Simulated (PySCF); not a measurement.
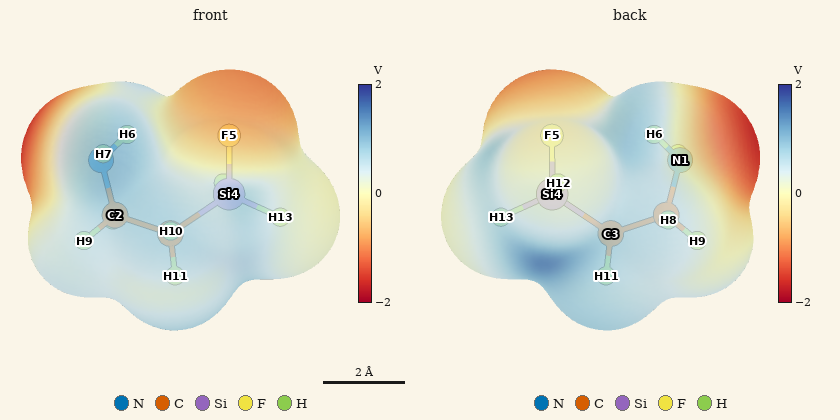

Figure 1: C₂H₈FNSi. The electrostatic potential painted on the density surface at 0.001 e/bohr³, seen from the front and from behind; red is negative and blue positive.

Geometry: GFN2-xTB.

All numbers below come from PBE0/pcSseg-1, SCF density, gas phase, non-relativistic in PySCF 2.14.0.

| atom | x (Å) | y (Å) | z (Å) |
| --- | --- | --- | --- |
| N | -1.6362 | 0.7065 | -0.4673 |
| C | -1.1240 | -0.5933 | -0.0874 |
| C | 0.1977 | -0.5779 | 0.7050 |
| Si | 1.6605 | 0.2124 | -0.2121 |
| F | 1.4263 | 1.8121 | -0.2585 |
| H | -0.9852 | 1.1809 | -1.0838 |
| H | -1.7535 | 1.2904 | 0.3543 |
| H | -0.9950 | -1.1788 | -1.0022 |
| H | -1.8978 | -1.0823 | 0.5141 |
| H | 0.0284 | -0.0482 | 1.6473 |
| H | 0.4481 | -1.6058 | 0.9717 |
| H | 1.7162 | -0.1744 | -1.6149 |
| H | 2.9101 | 0.0590 | 0.5162 |

### Describe the electrostatic potential map.

The most negative region (about −1.6 V) lies over N1, the most positive (about +1.4 V) over Si4. N1 is a likely acceptor of a hydrogen bond.

Time and hardware: the PBE0/pcSseg-1 NMR shielding run behind this (13 atoms in its input) took 14 s (wall time) on one thread of Arm Neoverse V2, with a peak memory of 0.62 GiB. The host was shared with other jobs.
